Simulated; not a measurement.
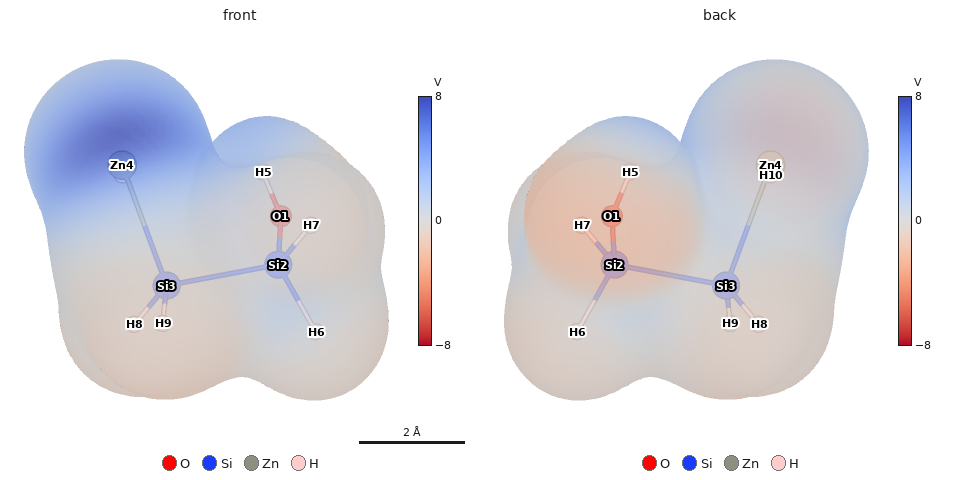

The picture shows: H$_{6}$OSi$_{2}$Zn (SMILES O[SiH2][SiH2][ZnH]). The electrostatic potential painted on the density surface at 0.002 e/bohr³, seen from the front and from behind; the colour scale runs from red (negative) to blue (positive).

Theory: SCF hf, Gaussian basis.

```xyz
10

O    -1.6701    0.9355    0.6397
Si   -0.3239    1.1360   -0.3552
Si    0.5629   -0.8710   -0.6949
Zn    1.1654   -1.5196    1.6215
H    -1.3720    0.6763    1.4899
H    -0.6972    1.7344   -1.6533
H     0.6795    2.0208    0.3147
H    -0.3394   -1.7314   -1.3561
H     1.7955   -0.7162   -1.4829
H     0.2824   -1.7159    1.4796
```

> Which sites attract a positive test charge, and which a negative one?

A positive charge is drawn to the negative regions and a negative charge to the positive ones. The most negative region (about −2.0 V, or −46 kcal/mol for a unit charge) lies over O1, the most positive (about +7.2 V, or +166 kcal/mol for a unit charge) over Zn4. O1 is a likely acceptor of a hydrogen bond.

The run behind this (10 atoms in its input) needed 2.4 s of wall time on one thread of Arm Neoverse V2. The host was shared with other jobs. The program was a development build.
